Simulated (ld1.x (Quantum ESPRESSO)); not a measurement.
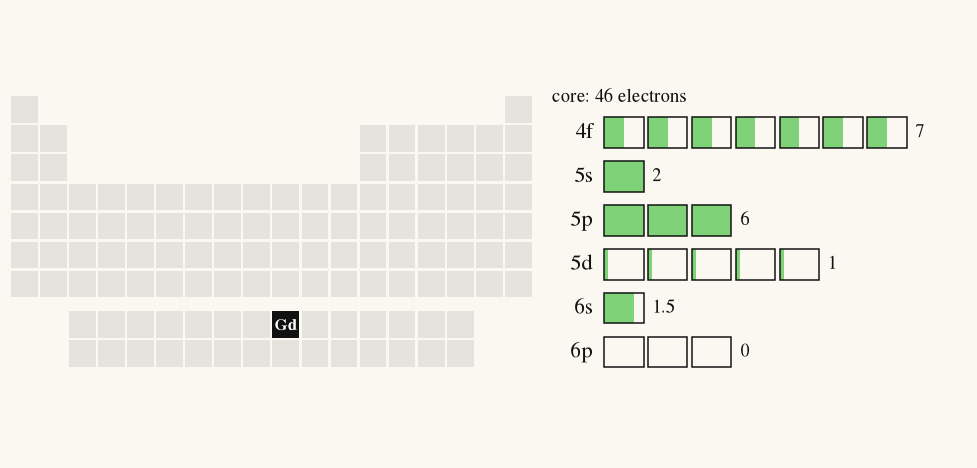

Figure 1. Left, the place of gadolinium in the periodic table; right, the valence shells of the reference configuration: a box for each of the 2l + 1 orbitals, shaded by the share of the shell that is filled, with the electron count at the right. The shells are those of the unaltered input.

**Pseudopotential generation, with input and output: Gd**

System: gadolinium (Gd, Z = 64), core [Kr] 4d10, reference valence 4f7 5s2 5p6 5d1 6s1.5 6p0 (an ion of charge +0.5), valence charge 18. (This line and the method describe the unaltered input from which the odd one was made.)
Method: ultrasoft potential, PBE, fully relativistic, made with ld1.x (Quantum ESPRESSO) 7.5.

The input:
```
 &input
   title='Gd', zed=64., rel=2, dft='PBE', iswitch=3,
   config='[Xe] 4f7 5d1 6s1.5 6p0', rel_dist='average',
   nld=7, rlderiv=3.40, eminld=-6.0, emaxld=5.0, deld=0.02
 /
 &inputp
   pseudotype=3, tm=.true., lloc=-1, rcloc=1.35,
   nlcc=.true., new_core_ps=.true., rcore=0.85,
   which_augfun='PSQ', rmatch_augfun_nc=.true.,
   file_pseudopw='Gd.UPF', file_wfcaegen='ae.wfc', file_wfcncgen='nc.wfc', file_beta='beta', file_chi='chi', file_wfcusgen='us.wfc'
 /
8
5S  1  0   2.00   0.00  1.70  2.15  0.0
6S  2  0   1.50   0.00  1.70  2.15  0.0
5P  2  1   6.00   0.00  2.35  3.15  0.0
6P  3  1   0.00   0.00  2.35  3.15  0.0
5D  4  2   1.00   0.00  2.45  2.75  0.0
5D  3  2   0.00   2.15  2.45  2.75  0.0
4F  4  3   7.00   0.00  1.00  1.15  0.0
4F  4  3   0.00   0.05  1.00  1.15  0.0
 &test
   configts(1)='4f7 5s2 5p6 5d1 6s1.5 6p0'
 /
```

Launched with:
```bash
ld1.x < Gd.in > Gd.out
```

Log:
```
     Program LD1 v.7.5
     --------------------------- All-electron run ----------------------------

     Gd
     dirac relativistic calculation

     atomic number is 64.00
     dft =PBE   lsd =0 sic =0 latt =0  beta=0.20 tr2=1.0E-14
     Exchange-correlation= PBE
                           (   1   4   3   4   0   0   0)
     mesh =1263 r(mesh) = 101.10069 a.u. xmin = -7.00 dx = 0.01250
     1 Ry =  13.60569312 eV, c = 137.03599908

     n l j   nl                  e(Ry)          e(Ha)          e(eV)
     Spin orbit split results
     1 0 0.5 1S 1( 2.00)     -3678.9826     -1839.4913    -50055.1082
     2 0 0.5 2S 1( 2.00)      -607.3198      -303.6599     -8263.0068
     2 1 0.5 2P 1( 2.00)      -576.6390      -288.3195     -7845.5739
     2 1 1.5 2P 1( 4.00)      -525.4926      -262.7463     -7149.6911
     3 0 0.5 3S 1( 2.00)      -134.8085       -67.4042     -1834.1627
     3 1 0.5 3P 1( 2.00)      -121.5244       -60.7622     -1653.4243
     3 1 1.5 3P 1( 4.00)      -111.0324       -55.5162     -1510.6728
     4 0 0.5 4S 1( 2.00)       -27.3316       -13.6658      -371.8650
     4 1 0.5 4P 1( 2.00)       -22.1608       -11.0804      -301.5135
     4 1 1.5 4P 1( 4.00)       -19.8257        -9.9128      -269.7423
     3 2 1.5 3D 1( 4.00)       -88.1161       -44.0581     -1198.8813
     3 2 2.5 3D 1( 6.00)       -85.8306       -42.9153     -1167.7845
     5 0 0.5 5S 1( 2.00)        -3.8712        -1.9356       -52.6703
     5 1 0.5 5P 1( 2.00)        -2.4501        -1.2251       -33.3359
     5 1 1.5 5P 1( 4.00)        -2.1305        -1.0653       -28.9870
     4 2 1.5 4D 1( 4.00)       -11.3122        -5.6561      -153.9102
     4 2 2.5 4D 1( 6.00)       -10.8900        -5.4450      -148.1657
     4 3 2.5 4F 1( 3.00)        -0.8905        -0.4452       -12.1153
     4 3 3.5 4F 1( 4.00)        -0.8349        -0.4175       -11.3597
     5 2 1.5 5D 1( 0.40)        -0.4054        -0.2027        -5.5154
     5 2 2.5 5D 1( 0.60)        -0.3841        -0.1920        -5.2256
     6 0 0.5 6S 1( 1.50)        -0.4865        -0.2433        -6.6193
     6 1 0.5 6P 1( 0.00)        -0.2698        -0.1349        -3.6708
     6 1 1.5 6P 1( 0.00)        -0.2465        -0.1232        -3.3533
     Averaged results
     1 0     1S 1( 2.00)     -3678.9826     -1839.4913    -50055.1082
     2 0     2S 1( 2.00)      -607.3198      -303.6599     -8263.0068
     2 1     2P 1( 6.00)      -542.5414      -271.2707     -7381.6521
     3 0     3S 1( 2.00)      -134.8085       -67.4042     -1834.1627
     3 1     3P 1( 6.00)      -114.5298       -57.2649     -1558.2567
     4 0     4S 1( 2.00)       -27.3316       -13.6658      -371.8650
     4 1     4P 1( 6.00)       -20.6041       -10.3020      -280.3327
     3 2     3D 1(10.00)       -86.7448       -43.3724     -1180.2232
     5 0     5S 1( 2.00)        -3.8712        -1.9356       -52.6703
     5 1     5P 1( 6.00)        -2.2371        -1.1185       -30.4367
     4 2     4D 1(10.00)       -11.0589        -5.5294      -150.4635
     4 3     4F 1( 7.00)        -0.8587        -0.4294       -11.6835
     5 2     5D 1( 1.00)        -0.3926        -0.1963        -5.3415
     6 0     6S 1( 1.50)        -0.4865        -0.2433        -6.6193
     6 1     6P 1( 0.00)        -0.2542        -0.1271        -3.4591

     final scf error:  9.3E-15 reached in  33 iterations

     Etot =  -22560.001877 Ry,  -11280.000939 Ha, -306944.462393 eV

     Ekin =   24604.968926 Ry,   12302.484463 Ha,  334767.656506 eV
     Encl =  -55409.571047 Ry,  -27704.785524 Ha, -753885.619742 eV
     Eh   =    8744.052349 Ry,    4372.026174 Ha,  118968.892910 eV
     Exc  =    -499.452105 Ry,    -249.726052 Ha,   -6795.392067 eV

     normalization and overlap integrals

     s(1S/1S) =  1.000000  <r> =   0.0219  <r2> =    0.0007  r(max) =   0.0140
     s(2S/2S) =  1.000000  <r> =   0.0927  <r2> =    0.0102  r(max) =   0.0794
     s(2P/2P) =  1.000000  <r> =   0.0775  <r2> =    0.0074  r(max) =   0.0603
     s(2P/2P) =  1.000000  <r> =   0.0843  <r2> =    0.0087  r(max) =   0.0658
     s(3S/3S) =  1.000000  <r> =   0.2440  <r2> =    0.0681  r(max) =   0.2239
     s(3P/3P) =  1.000000  <r> =   0.2336  <r2> =    0.0635  r(max) =   0.2130
     s(3P/3P) =  1.000000  <r> =   0.2467  <r2> =    0.0706  r(max) =   0.2239
     s(4S/4S) =  1.000000  <r> =   0.5527  <r2> =    0.3450  r(max) =   0.5174
     s(4P/4P) =  1.000000  <r> =   0.5647  <r2> =    0.3630  r(max) =   0.5174
     s(4P/4P) =  1.000000  <r> =   0.5942  <r2> =    0.4016  r(max) =   0.5440
     s(3D/3D) =  1.000000  <r> =   0.2187  <r2> =    0.0563  r(max) =   0.1788
     s(3D/3D) =  1.000000  <r> =   0.2228  <r2> =    0.0583  r(max) =   0.1811
     s(5S/5S) =  1.000000  <r> =   1.3333  <r2> =    2.0000  r(max) =   1.1956
     s(5P/5P) =  1.000000  <r> =   1.4952  <r2> =    2.5388  r(max) =   1.3049
     s(5P/5P) =  1.000000  <r> =   1.5906  <r2> =    2.8761  r(max) =   1.3718
     s(4D/4D) =  1.000000  <r> =   0.6300  <r2> =    0.4605  r(max) =   0.5577
     s(4D/4D) =  1.000000  <r> =   0.6404  <r2> =    0.4758  r(max) =   0.5647
     s(4F/4F) =  1.000000  <r> =   0.8588  <r2> =    0.9700  r(max) =   0.5647
     s(4F/4F) =  1.000000  <r> =   0.8717  <r2> =    1.0029  r(max) =   0.5718
     s(5D/5D) =  1.000000  <r> =   2.6397  <r2> =    8.4459  r(max) =   1.9225
     s(5D/5D) =  1.000000  <r> =   2.7208  <r2> =    8.9820  r(max) =   1.9711
     s(6S/6S) =  1.000000  <r> =   3.8147  <r2> =   16.4313  r(max) =   3.2908
     s(6P/6P) =  1.000000  <r> =   4.8600  <r2> =   26.8265  r(max) =   4.1211
     s(6P/6P) =  1.000000  <r> =   5.1379  <r2> =   29.9435  r(max) =   4.3869

     ------------------------ End of All-electron run ------------------------

     --------------------- Generating US pseudopotential ---------------------

      Generating local potential from pseudized AE potential:
      Matching radius rcloc =   1.3500

      Local pseudo, rcloc= 1.338 Estimated cut-off energy=    13.77 Ry

      Computing core charge for nlcc:

       r > 0.85 : true rho core
      Core charge pseudized with two Bessel functions
      Integrated core pseudo-charge :  25.47

     Fully relativistic calculation: |psi|^2

     Wfc 5S LC norm =  0.99972960 SC norm =  0.00027039 missing  0.00000001

     Wfc 6S LC norm =  0.99996698 SC norm =  0.00003123 missing  0.00000180

     Wfc 5P LC norm =  0.99978530 SC norm =  0.00021469 missing  0.00000002

     Wfc 5P LC norm =  0.99980916 SC norm =  0.00019076 missing  0.00000008

     Wfc 6P LC norm =  0.99998024 SC norm =  0.00001953 missing  0.00000024

     Wfc 6P LC norm =  0.99998210 SC norm =  0.00001520 missing  0.00000270

     Wfc 5D LC norm =  0.99992813 SC norm =  0.00007184 missing  0.00000002

     Wfc 5D LC norm =  0.99993236 SC norm =  0.00006526 missing  0.00000238

     Wfc 4F LC norm =  0.99946291 SC norm =  0.00053709 missing  0.00000000

     Wfc 4F LC norm =  0.99947328 SC norm =  0.00052668 missing  0.00000004
      Wfc-us  5S rcutus= 2.151  Estimated cut-off energy=    11.95 Ry
      Wfc-us  6S rcutus= 2.151  Estimated cut-off energy=    24.08 Ry
      Wfc-us  5P rcutus= 3.130  Estimated cut-off energy=     9.16 Ry
      Wfc-us  5P rcutus= 3.130  Estimated cut-off energy=     9.05 Ry
      Wfc-us  6P rcutus= 3.130  Estimated cut-off energy=     7.08 Ry
      Wfc-us  6P rcutus= 3.130  Estimated cut-off energy=    17.02 Ry
      Wfc-us  5D rcutus= 2.762  Estimated cut-off energy=    15.01 Ry
      Wfc-us  5D rcutus= 2.762  Estimated cut-off energy=    14.97 Ry
      Wfc-us  5D rcutus= 2.762  Estimated cut-off energy=    13.01 Ry
      Wfc-us  5D rcutus= 2.762  Estimated cut-off energy=    28.51 Ry
      Wfc-us  4F rcutus= 1.152  Estimated cut-off energy=   119.17 Ry
      Wfc-us  4F rcutus= 1.152  Estimated cut-off energy=   119.07 Ry
      Wfc-us  4F rcutus= 1.152  Estimated cut-off energy=   128.42 Ry
      Wfc-us  4F rcutus= 1.152  Estimated cut-off energy=   127.28 Ry

      Problem with multipole  9  2: 10  2 l3=  4     -0.0000115

     Q pseudized with Bessel functions
     Expected ecutrho=     597.5040 due to l1=  3   l2=  3

     ------------------- End of pseudopotential generation -------------------

     --------------------------- All-electron run ----------------------------

     Gd
     dirac relativistic calculation

     atomic number is 64.00
     dft =PBE   lsd =0 sic =0 latt =0  beta=0.20 tr2=1.0E-14
     Exchange-correlation= PBE
                           (   1   4   3   4   0   0   0)
     mesh =1263 r(mesh) = 101.10069 a.u. xmin = -7.00 dx = 0.01250
     1 Ry =  13.60569312 eV, c = 137.03599908

     n l j   nl                  e(Ry)          e(Ha)          e(eV)
     Spin orbit split results
     1 0 0.5 1S 1( 2.00)     -3678.9826     -1839.4913    -50055.1082
     2 0 0.5 2S 1( 2.00)      -607.3198      -303.6599     -8263.0068
     2 1 0.5 2P 1( 2.00)      -576.6390      -288.3195     -7845.5739
     2 1 1.5 2P 1( 4.00)      -525.4926      -262.7463     -7149.6911
     3 0 0.5 3S 1( 2.00)      -134.8085       -67.4042     -1834.1627
     3 1 0.5 3P 1( 2.00)      -121.5244       -60.7622     -1653.4243
     3 1 1.5 3P 1( 4.00)      -111.0324       -55.5162     -1510.6728
     4 0 0.5 4S 1( 2.00)       -27.3316       -13.6658      -371.8650
     4 1 0.5 4P 1( 2.00)       -22.1608       -11.0804      -301.5135
     4 1 1.5 4P 1( 4.00)       -19.8257        -9.9128      -269.7423
     3 2 1.5 3D 1( 4.00)       -88.1161       -44.0581     -1198.8813
     3 2 2.5 3D 1( 6.00)       -85.8306       -42.9153     -1167.7845
     5 0 0.5 5S 1( 2.00)        -3.8712        -1.9356       -52.6703
     5 1 0.5 5P 1( 2.00)        -2.4501        -1.2251       -33.3359
     5 1 1.5 5P 1( 4.00)        -2.1305        -1.0653       -28.9870
     4 2 1.5 4D 1( 4.00)       -11.3122        -5.6561      -153.9102
     4 2 2.5 4D 1( 6.00)       -10.8900        -5.4450      -148.1657
     4 3 2.5 4F 1( 3.00)        -0.8905        -0.4452       -12.1153
     4 3 3.5 4F 1( 4.00)        -0.8349        -0.4175       -11.3597
     5 2 1.5 5D 1( 0.40)        -0.4054        -0.2027        -5.5154
     5 2 2.5 5D 1( 0.60)        -0.3841        -0.1920        -5.2256
     6 0 0.5 6S 1( 1.50)        -0.4865        -0.2433        -6.6193
     6 1 0.5 6P 1( 0.00)        -0.2698        -0.1349        -3.6708
     6 1 1.5 6P 1( 0.00)        -0.2465        -0.1232        -3.3533
     Averaged results
     1 0     1S 1( 2.00)     -3678.9826     -1839.4913    -50055.1082
     2 0     2S 1( 2.00)      -607.3198      -303.6599     -8263.0068
     2 1     2P 1( 6.00)      -542.5414      -271.2707     -7381.6521
     3 0     3S 1( 2.00)      -134.8085       -67.4042     -1834.1627
     3 1     3P 1( 6.00)      -114.5298       -57.2649     -1558.2567
     4 0     4S 1( 2.00)       -27.3316       -13.6658      -371.8650
     4 1     4P 1( 6.00)       -20.6041       -10.3020      -280.3327
     3 2     3D 1(10.00)       -86.7448       -43.3724     -1180.2232
     5 0     5S 1( 2.00)        -3.8712        -1.9356       -52.6703
     5 1     5P 1( 6.00)        -2.2371        -1.1185       -30.4367
     4 2     4D 1(10.00)       -11.0589        -5.5294      -150.4635
     4 3     4F 1( 7.00)        -0.8587        -0.4294       -11.6835
     5 2     5D 1( 1.00)        -0.3926        -0.1963        -5.3415
     6 0     6S 1( 1.50)        -0.4865        -0.2433        -6.6193
     6 1     6P 1( 0.00)        -0.2542        -0.1271        -3.4591

     final scf error:  9.3E-15 reached in  33 iterations

     Etot =  -22560.001877 Ry,  -11280.000939 Ha, -306944.462393 eV

     Ekin =   24604.968926 Ry,   12302.484463 Ha,  334767.656506 eV
     Encl =  -55409.571047 Ry,  -27704.785524 Ha, -753885.619742 eV
     Eh   =    8744.052349 Ry,    4372.026174 Ha,  118968.892910 eV
     Exc  =    -499.452105 Ry,    -249.726052 Ha,   -6795.392067 eV

     normalization and overlap integrals

     s(1S/1S) =  1.000000  <r> =   0.0219  <r2> =    0.0007  r(max) =   0.0140
     s(2S/2S) =  1.000000  <r> =   0.0927  <r2> =    0.0102  r(max) =   0.0794
     s(2P/2P) =  1.000000  <r> =   0.0775  <r2> =    0.0074  r(max) =   0.0603
     s(2P/2P) =  1.000000  <r> =   0.0843  <r2> =    0.0087  r(max) =   0.0658
     s(3S/3S) =  1.000000  <r> =   0.2440  <r2> =    0.0681  r(max) =   0.2239
     s(3P/3P) =  1.000000  <r> =   0.2336  <r2> =    0.0635  r(max) =   0.2130
     s(3P/3P) =  1.000000  <r> =   0.2467  <r2> =    0.0706  r(max) =   0.2239
     s(4S/4S) =  1.000000  <r> =   0.5527  <r2> =    0.3450  r(max) =   0.5174
     s(4P/4P) =  1.000000  <r> =   0.5647  <r2> =    0.3630  r(max) =   0.5174
     s(4P/4P) =  1.000000  <r> =   0.5942  <r2> =    0.4016  r(max) =   0.5440
     s(3D/3D) =  1.000000  <r> =   0.2187  <r2> =    0.0563  r(max) =   0.1788
     s(3D/3D) =  1.000000  <r> =   0.2228  <r2> =    0.0583  r(max) =   0.1811
     s(5S/5S) =  1.000000  <r> =   1.3333  <r2> =    2.0000  r(max) =   1.1956
     s(5P/5P) =  1.000000  <r> =   1.4952  <r2> =    2.5388  r(max) =   1.3049
     s(5P/5P) =  1.000000  <r> =   1.5906  <r2> =    2.8761  r(max) =   1.3718
     s(4D/4D) =  1.000000  <r> =   0.6300  <r2> =    0.4605  r(max) =   0.5577
     s(4D/4D) =  1.000000  <r> =   0.6404  <r2> =    0.4758  r(max) =   0.5647
     s(4F/4F) =  1.000000  <r> =   0.8588  <r2> =    0.9700  r(max) =   0.5647
     s(4F/4F) =  1.000000  <r> =   0.8717  <r2> =    1.0029  r(max) =   0.5718
     s(5D/5D) =  1.000000  <r> =   2.6397  <r2> =    8.4459  r(max) =   1.9225
     s(5D/5D) =  1.000000  <r> =   2.7208  <r2> =    8.9820  r(max) =   1.9711
     s(6S/6S) =  1.000000  <r> =   3.8147  <r2> =   16.4313  r(max) =   3.2908
     s(6P/6P) =  1.000000  <r> =   4.8600  <r2> =   26.8265  r(max) =   4.1211
     s(6P/6P) =  1.000000  <r> =   5.1379  <r2> =   29.9435  r(max) =   4.3869

     ------------------------ End of All-electron run ------------------------

     Computing logarithmic derivative in   3.39528
     Computing logarithmic derivative in   3.39528
     Computing the partial wave expansion
     R is outside the sphere for l=    0 j= 0.50
     R is outside the sphere for l=    0 j= 0.50
     R is outside the sphere for l=    1 j= 0.50
     R is outside the sphere for l=    1 j= 0.50
     R is outside the sphere for l=    1 j= 1.50
     R is outside the sphere for l=    1 j= 1.50
     R is outside the sphere for l=    2 j= 1.50
     R is outside the sphere for l=    2 j= 1.50
     R is outside the sphere for l=    2 j= 2.50
     R is outside the sphere for l=    2 j= 2.50
     R is outside the sphere for l=    3 j= 2.50
     R is outside the sphere for l=    3 j= 2.50
     R is outside the sphere for l=    3 j= 3.50
     R is outside the sphere for l=    3 j= 3.50

     ---------------------- Testing the pseudopotential ----------------------

     Gd
     dirac relativistic calculation

     atomic number is 64.00   valence charge is 18.00
     dft =PBE   lsd =0 sic =0 latt =0  beta=0.20 tr2=1.0E-14
     mesh =1263 r(mesh) = 101.10069 xmin = -7.00 dx = 0.01250

     n l  j  nl             e AE (Ry)       e PS (Ry)    De AE-PS (Ry)
     4 3 2.5 4F   1( 3.00)       -0.89046       -0.89045       -0.00001
     4 3 3.5 4F   1( 4.00)       -0.83492       -0.83494        0.00002
     1 0 0.5 5S   1( 2.00)       -3.87120       -3.87120       -0.00000
     2 1 0.5 5P   1( 2.00)       -2.45015       -2.45015        0.00000
     2 1 1.5 5P   1( 4.00)       -2.13051       -2.13051        0.00000
     3 2 1.5 5D   1( 0.40)       -0.40537       -0.40537       -0.00000
     3 2 2.5 5D   1( 0.60)       -0.38408       -0.38408        0.00000
     2 0 0.5 6S   1( 1.50)       -0.48651       -0.48651       -0.00000
     3 1 0.5 6P   1( 0.00)       -0.26980       -0.26979       -0.00000
     3 1 1.5 6P   1( 0.00)       -0.24646       -0.24646       -0.00000

     eps = 5.4E-16  iter =  6

     Etot =  -22560.001877 Ry,  -11280.000939 Ha, -306944.462393 eV
     Etotps =  -317.754103 Ry,    -158.877052 Ha,   -4323.264821 eV

     Ekin =      84.742496 Ry,      42.371248 Ha,    1152.980397 eV
     Encl =    -548.334331 Ry,    -274.167165 Ha,   -7460.468632 eV
     Ehrt =     201.143319 Ry,     100.571659 Ha,    2736.694272 eV
     Ecxc =    -128.911766 Ry,     -64.455883 Ha,   -1753.933935 eV
     (Ecc =     -92.185792 Ry,     -46.092896 Ha,   -1254.251591 eV)
     Epseu=      73.606179 Ry,      36.803089 Ha,    1001.463078 eV

     ---------------------- End of pseudopotential test ----------------------
```

Outcome:

```
 quantity                      value
  outcome                  generated
 hardware  1 CPU thread, shared host
wall time                      2.6 s
```

What is odd here:

One thing in this input was made odd on purpose: pseudo principal number of 5D raised by one. The program ran to the end. The all-electron atom is untouched: its total energy equals that from the unaltered input (−22560.0019 Ry). The pseudo-atom's energy and levels in the reference configuration are also those from the unaltered input, so the oddity leaves no trace there. The pseudo-atom meets the occupied all-electron levels that the test lists within 0.00002 Ry. No test for ghost states or cutoffs was run on this potential, so its soundness isn't shown.
